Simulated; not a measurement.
```sh
dft run in.yaml --threads 2 --pin off --events-out ev --progress --plain --max-ram 4352MiB
```

```yaml
crystal:
  periodic: [false, false, false]
  atoms:
    - {symbol: C, position_ang: [0.622689, -1.966674, 1.431858]}
    - {symbol: C, position_ang: [0.218892, -1.058141, 0.631115]}
    - {symbol: C, position_ang: [-0.041257, 0.047582, -0.066052]}
    - {symbol: C, position_ang: [-0.290919, 1.050928, -0.714981]}
    - {symbol: H, position_ang: [-0.509406, 1.926304, -1.281939]}
basis:
  gaussian: {orbitals: def2-TZVPP}
magnetization: {spin_polarized: true, initial_magnetization: 1}
hamiltonian: {xc: {name: wB97M-V}}
```

Work out the structure from the coordinates.

It has 5 atoms: 4 carbon and 1 hydrogen (C₄H). It is an open-shell species. All atoms lie on one plane. Coordination, clear cases only: 2 C linear.

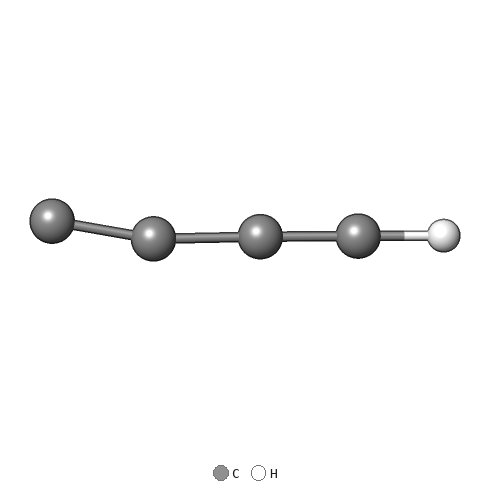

Cost: the wB97M-V/def2-TZVPP run behind this (5 atoms in its input) took 23 s of wall time on 2 threads of Arm Neoverse V2. The host was shared, and the program was a development build.
